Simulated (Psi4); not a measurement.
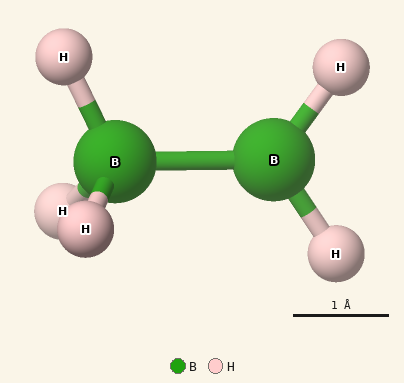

*The structure as given in the input (ball-and-stick view, seen on its broad side).*

Bond lengths as drawn: B–B 1.68 Å and B–H 1.20 to 1.24 Å.

Run report: B2H5 (charge −1), single-point calculation

- system: B2H5, charge −1, SMILES B[BH3-]
- method: MP2/cc-pVDZ, RHF (Psi4 1.11)

The geometry comes from this level: GFN2-xTB.

### The input (input.in)
```
memory 1.6 GB

molecule {
  -1 1
  B      0.210010    -0.813600     0.474350
  B     -0.119910     0.613520    -0.349380
  H      1.262150    -1.128320     0.968990
  H     -0.606320    -1.678230     0.657480
  H     -0.531530     0.371570    -1.495060
  H     -1.042200     1.230100     0.207460
  H      0.827810     1.404960    -0.463840
  symmetry c1
}

set {
  basis cc-pVDZ
  puream true
  scf_type df
  num_frozen_docc 2
}

E, wfn = energy('mp2', return_wfn=True)
```

Command:
```bash
psi4 -i input.in -o input.out -n 1
```

### What the program printed
```
Psi4 1.11 release

   => Loading Basis Set <=

    Name: CC-PVDZ
    Role: ORBITAL
    Keyword: BASIS

         ---------------------------------------------------------
                                   SCF
                              RHF Reference
                        1 Threads,   1525 MiB Core
         ---------------------------------------------------------

  ==> Geometry <==

    Molecular point group: c1
    Full point group: C1

    Geometry (in Angstrom), charge = -1, multiplicity = 1:

       Center              X                  Y                   Z               Mass
    ------------   -----------------  -----------------  -----------------  -----------------
         B            0.176705533590    -0.739643472641     0.428156741183    11.009305360000
         B           -0.153214466410     0.687476527359    -0.395573258817    11.009305360000
         H            1.228845533590    -1.054363472641     0.922796741183     1.007825032230
         H           -0.639624466410    -1.604273472641     0.611286741183     1.007825032230
         H           -0.564834466410     0.445526527359    -1.541253258817     1.007825032230
         H           -1.075504466410     1.304056527359     0.161266741183     1.007825032230
         H            0.794505533590     1.478916527359    -0.510033258817     1.007825032230

  Running in c1 symmetry.

  Rotational constants: A =      2.83911  B =      0.61519  C =      0.57313 [cm^-1]
  Rotational constants: A =  85114.29438  B =  18442.84319  C =  17182.06856 [MHz]
  Nuclear repulsion =   26.045679649529131

  Charge       = -1
  Multiplicity = 1
  Electrons    = 16
  Nalpha       = 8
  Nbeta        = 8

  ==> Algorithm <==

  SCF Algorithm Type is DF.
  DIIS enabled.
  MOM disabled.
  Fractional occupation disabled.
  Guess Type is SAD.
  Energy threshold   = 1.00e-08
  Density threshold  = 1.00e-08
  Integral threshold = 1.00e-12

  ==> Primary Basis <==

  Basis Set: CC-PVDZ
    Blend: CC-PVDZ
    Number of shells: 27
    Number of basis functions: 53
    Number of Cartesian functions: 55
    Spherical Harmonics?: true
    Max angular momentum: 2

   => Loading Basis Set <=

    Name: (CC-PVDZ AUX)
    Role: JKFIT
    Keyword: DF_BASIS_SCF

  ==> Integral Setup <==

  DFHelper Memory: AOs need 0.006 GiB; user supplied 1.118 GiB.
  SCF_SUBTYPE=INCORE selected. In-core MEM_DF algorithm will be used.
  Using in-core AOs.

  ==> MemDFJK: Density-Fitted J/K Matrices <==

    J tasked:                   Yes
    K tasked:                   Yes
    wK tasked:                   No
    Memory [MiB]:              1144
    Algorithm:                 Core
    Schwarz Cutoff:           1E-12
    Mask sparsity (%):       0.0000
    Fitting Condition:        1E-10

   => Auxiliary Basis Set <=

  Basis Set: (CC-PVDZ AUX)
    Blend: CC-PVDZ-JKFIT
    Number of shells: 93
    Number of basis functions: 255
    Number of Cartesian functions: 287
    Spherical Harmonics?: true
    Max angular momentum: 3

  Minimum eigenvalue in the overlap matrix is 5.0407910490E-03.
  Reciprocal condition number of the overlap matrix is 1.0132463127E-03.
    Using symmetric orthogonalization.

  ==> Pre-Iterations <==

  SCF Guess: Superposition of Atomic Densities via on-the-fly atomic UHF (no occupation information).

   -------------------------
    Irrep   Nso     Nmo
   -------------------------
     A         53      53
   -------------------------
    Total      53      53
   -------------------------

  ==> Iterations <==

                           Total Energy        Delta E     RMS |[F,P]|

   @DF-RHF iter SAD:   -51.24632918055094   -5.12463e+01   0.00000e+00
   @DF-RHF iter   1:   -52.11501101968244   -8.68682e-01   6.43880e-03 DIIS/ADIIS
   @DF-RHF iter   2:   -52.20356793441056   -8.85569e-02   2.23260e-03 DIIS/ADIIS
   @DF-RHF iter   3:   -52.21446469275143   -1.08968e-02   4.13886e-04 DIIS/ADIIS
   @DF-RHF iter   4:   -52.21551406106292   -1.04937e-03   7.02038e-05 DIIS
   @DF-RHF iter   5:   -52.21554937357159   -3.53125e-05   1.34787e-05 DIIS
   @DF-RHF iter   6:   -52.21555035919354   -9.85622e-07   3.25542e-06 DIIS
   @DF-RHF iter   7:   -52.21555041837261   -5.91791e-08   7.68567e-07 DIIS
   @DF-RHF iter   8:   -52.21555042166125   -3.28864e-09   1.26421e-07 DIIS
   @DF-RHF iter   9:   -52.21555042175143   -9.01821e-11   2.75640e-08 DIIS
   @DF-RHF iter  10:   -52.21555042175687   -5.44276e-12   1.16978e-08 DIIS
   @DF-RHF iter  11:   -52.21555042175814   -1.26477e-12   4.87167e-09 DIIS
  Energy and wave function converged.

  ==> Post-Iterations <==

    Orbital Energies [Eh]
    ---------------------

    Doubly Occupied:

       1A     -7.376741     2A     -7.285606     3A     -0.506792
       4A     -0.407410     5A     -0.276996     6A     -0.192721
       7A     -0.175812     8A     -0.160861

    Virtual:

       9A      0.289704    10A      0.432026    11A      0.438290
      12A      0.463162    13A      0.483377    14A      0.488514
      15A      0.539624    16A      0.596451    17A      0.626369
      18A      0.669919    19A      0.692738    20A      0.739156
      21A      0.769639    22A      0.942562    23A      0.947434
      24A      0.989836    25A      1.050918    26A      1.066262
      27A      1.105226    28A      1.135666    29A      1.152171
      30A      1.187153    31A      1.281988    32A      1.476763
      33A      1.509906    34A      1.575358    35A      1.755734
      36A      1.770658    37A      1.787966    38A      1.839114
      39A      1.875902    40A      2.002337    41A      2.020198
      42A      2.099704    43A      2.211649    44A      2.287158
      45A      2.326436    46A      2.517921    47A      2.571270
      48A      2.623998    49A      2.739866    50A      2.749453
      51A      2.816528    52A      2.851856    53A      2.926108

    Final Occupation by Irrep:
              A
    DOCC [     8 ]
    NA   [     8 ]
    NB   [     8 ]

  @DF-RHF Final Energy:   -52.21555042175814

   => Energetics <=

    Nuclear Repulsion Energy =             26.0456796495291307
    One-Electron Energy =                -123.7565846112615446
    Two-Electron Energy =                  45.4953545399742723
    Total Energy =                        -52.2155504217581381

Computation Completed

Properties will be evaluated at   0.000000,   0.000000,   0.000000 [a0]

Properties computed using the SCF density matrix

 Multipole Moments:

 ------------------------------------------------------------------------------------
     Multipole            Electronic (a.u.)      Nuclear  (a.u.)        Total (a.u.)
 ------------------------------------------------------------------------------------

 L = 1.  Multiply by 2.5417464519 to convert [e a0] to [Debye]
 Dipole X            :          0.4581101           -0.2629686            0.1951415
 Dipole Y            :         -1.4856794            0.5839781           -0.9017013
 Dipole Z            :          0.8796766           -0.3647528            0.5149238
 Magnitude           :                                                    1.0565472

 ------------------------------------------------------------------------------------

	total time  =          2 seconds =       0.03 minutes

  //>>>>>>>>>>>>>>>>>>>>>>>>>>>>>>>>>>>//
  //               DFMP2               //
  //<<<<<<<<<<<<<<<<<<<<<<<<<<<<<<<<<<<//

   => Loading Basis Set <=

    Name: (CC-PVDZ AUX)
    Role: RIFIT
    Keyword: DF_BASIS_MP2

	 --------------------------------------------------------
	                          DF-MP2
	      2nd-Order Density-Fitted Moller-Plesset Theory
	              RMP2 Wavefunction,   1 Threads

	 --------------------------------------------------------

   => Auxiliary Basis Set <=

  Basis Set: (CC-PVDZ AUX)
    Blend: CC-PVDZ-RI
    Number of shells: 66
    Number of basis functions: 182
    Number of Cartesian functions: 207
    Spherical Harmonics?: true
    Max angular momentum: 3

	 --------------------------------------------------------
	                 NBF =    53, NAUX =   182
	 --------------------------------------------------------
	   CLASS    FOCC     OCC    AOCC    AVIR     VIR    FVIR
	   PAIRS       2       8       6      45      45       0
	 --------------------------------------------------------

	-----------------------------------------------------------
	 ==================> DF-MP2 Energies <====================
	-----------------------------------------------------------
	 Reference Energy          =     -52.2155504217581381 [Eh]
	 Singles Energy            =      -0.0000000000000000 [Eh]
	 Same-Spin Energy          =      -0.0346702930875971 [Eh]
	 Opposite-Spin Energy      =      -0.1771865030693842 [Eh]
	 Correlation Energy        =      -0.2118567961569813 [Eh]
	 Total Energy              =     -52.4274072179151176 [Eh]
	-----------------------------------------------------------
	 ================> DF-SCS-MP2 Energies <==================
	-----------------------------------------------------------
	 SCS Same-Spin Scale       =       0.3333333333333333 [-]
	 SCS Opposite-Spin Scale   =       1.2000000000000000 [-]
	 SCS Same-Spin Energy      =      -0.0115567643625324 [Eh]
	 SCS Opposite-Spin Energy  =      -0.2126238036832611 [Eh]
	 SCS Correlation Energy    =      -0.2241805680457934 [Eh]
	 SCS Total Energy          =     -52.4397309898039339 [Eh]
	-----------------------------------------------------------

	total time  =          0 seconds =       0.00 minutes

    Psi4 run time: 0:00:02.04
```

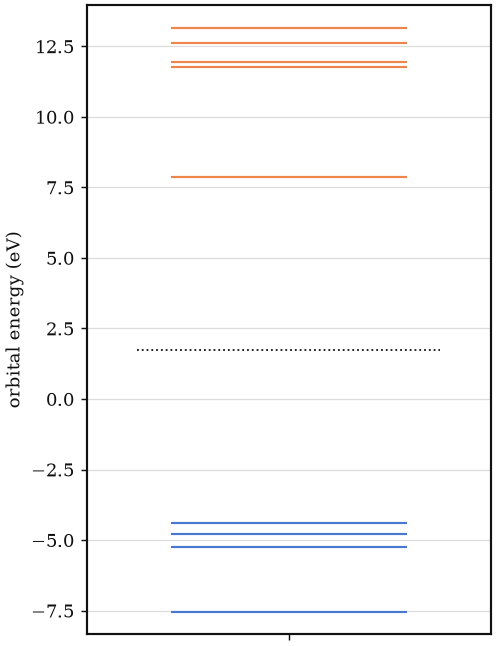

*Orbital energies near the frontier (SCF reference); the dotted line parts filled from empty levels, and levels within 0.02 eV of each other stand side by side.*

Highest filled −4.38 eV, lowest empty 7.88 eV, 12.26 eV apart.

### Summary

- outcome: converged
- total energy: −52.427407 hartree
- SCF energy: −52.215550 hartree
- MP2 energy: −52.427407 hartree
- correlation energy: −0.211857 hartree
- basis functions: 53
- HOMO of the SCF reference: −4.38 eV
- LUMO of the SCF reference: 7.88 eV
- hardware: 1 thread of AMD EPYC (Zen 3), 64 GiB of memory available, shared host
- wall time: 4.2 s
- peak memory: 0.2 GiB
